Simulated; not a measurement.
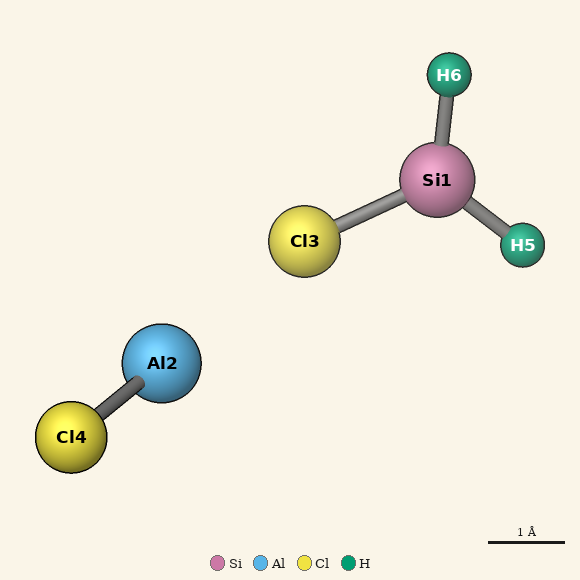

The atoms are numbered. The species has charge +1 and is a spin singlet. The geometry was computed by an optimisation with PBE0-D4/def2-TZVP. No frequency run is at hand to confirm it as a minimum.

Which atoms are bonded, and how long are the bonds?

| bond | length (Å) |
| --- | --- |
| Si1–Cl3 | 1.960 |
| Si1–H5 | 1.471 |
| Si1–H6 | 1.471 |
| Al2–Cl4 | 2.089 |

The PBE0-D4/def2-TZVP run behind this (6 atoms in its input) took 47 s (wall time) on 2 threads of Arm Neoverse V1. The host was shared, and the program was a development build.
